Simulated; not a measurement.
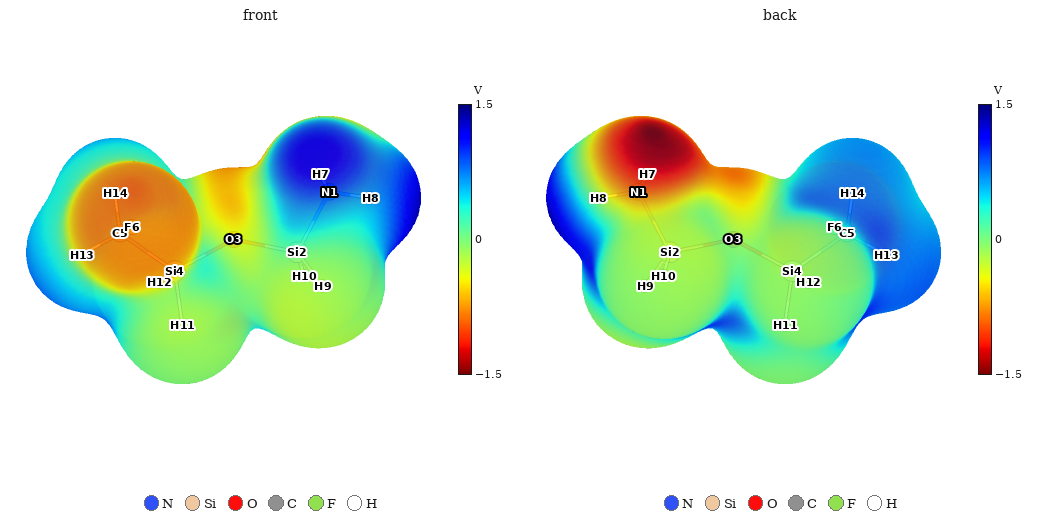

Figure 1: CH8FNOSi2 (SMILES N[SiH2]O[SiH2]CF). The molecular electrostatic potential painted on the density surface at 0.001 e/bohr³, seen from the front and from behind; the colour scale runs from red (negative) to blue (positive).

These are results of an electronic-structure code, SCF PBE0, Gaussian basis, not measurements.

Input

```
crystal:
  periodic: [false, false, false]
  atoms:
    - { symbol: "N", position_ang: [2.7975, 0.1235, -0.8227] }
    - { symbol: Si, position_ang: [1.7623, -0.6204, 0.2861] }
    - { symbol: O, position_ang: [0.2557, -0.1004, -0.1084] }
    - { symbol: Si, position_ang: [-1.3203, -0.4132, 0.2961] }
    - { symbol: C, position_ang: [-2.5286, 0.8271, -0.3442] }
    - { symbol: F, position_ang: [-2.2887, 2.044, 0.2232] }
    - { symbol: H, position_ang: [2.6045, 1.1207, -0.8152] }
    - { symbol: H, position_ang: [3.7562, 0.0162, -0.5063] }
    - { symbol: H, position_ang: [2.1553, -0.1357, 1.6223] }
    - { symbol: H, position_ang: [1.9001, -2.0831, 0.1531] }
    - { symbol: H, position_ang: [-1.4136, -0.5192, 1.7758] }
    - { symbol: H, position_ang: [-1.6692, -1.7583, -0.2299] }
    - { symbol: H, position_ang: [-3.5584, 0.5508, -0.1016] }
    - { symbol: H, position_ang: [-2.4529, 0.948, -1.4283] }
basis:
  gaussian:
    orbitals: cc-pVDZ
hamiltonian:
  xc: pbe0
output:
  orbitals: {}
```

Launched as:

```sh
python energy.py
```

### Which sites attract a positive test charge, and which a negative one?

A positive charge is drawn to the negative regions and a negative charge to the positive ones. The most negative region (about −1.4 V) lies over N1, the most positive (about +1.3 V) over H8. N1 is a likely acceptor of a hydrogen bond.

Timing: the run behind this (14 atoms in its input) took 5.1 s of wall time on one thread of Arm Neoverse V2. The host was shared with other jobs. The program was a development build.
